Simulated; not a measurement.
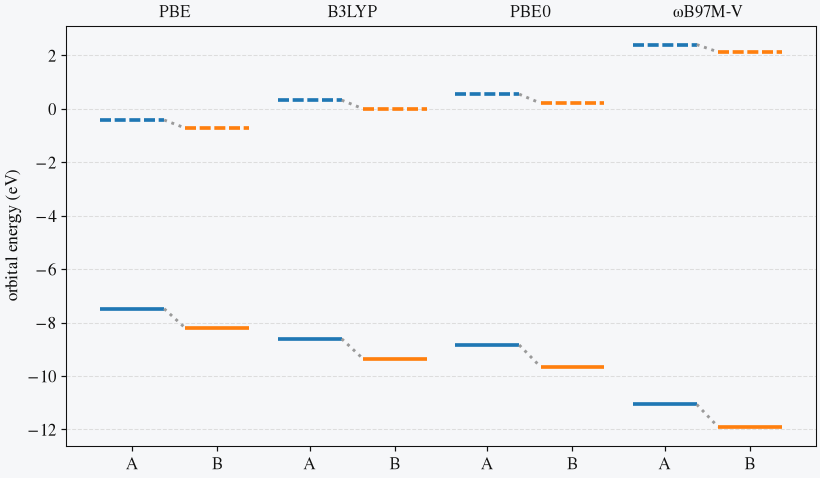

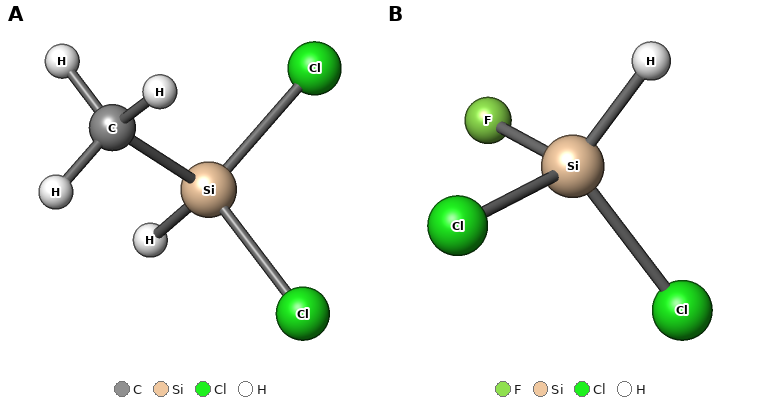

One change: A, CH₄Cl₂Si (SMILES C[SiH](Cl)Cl), becomes B, SiHCl₂F (SMILES F[SiH](Cl)Cl). CH₃ on Si is replaced by F. HOMO (solid) and LUMO (dashed) computed in def2-TZVPP at PBE0-D4/def2-TZVP geometries, both minima by their frequencies, gas phase. Empty levels above zero depend strongly on the basis.

What does the change do to HOMO and LUMO?

PBE: the HOMO falls by 0.73 eV, the LUMO falls by 0.30 eV, and the separation goes from 7.06 to 7.49 eV. B3LYP: the HOMO falls by 0.75 eV, the LUMO falls by 0.32 eV, and the separation goes from 8.93 to 9.36 eV. PBE0: the HOMO falls by 0.82 eV, the LUMO falls by 0.34 eV, and the separation goes from 9.39 to 9.87 eV. ωB97M-V: the HOMO falls by 0.84 eV, the LUMO falls by 0.27 eV, and the separation goes from 13.47 to 14.03 eV.

Do the functionals agree on the effect?

They agree on the direction for both levels; the HOMO shift lies between −0.84 and −0.73 eV and the LUMO shift between −0.34 and −0.27 eV, while the separations themselves differ by up to 6.5 eV between functionals.
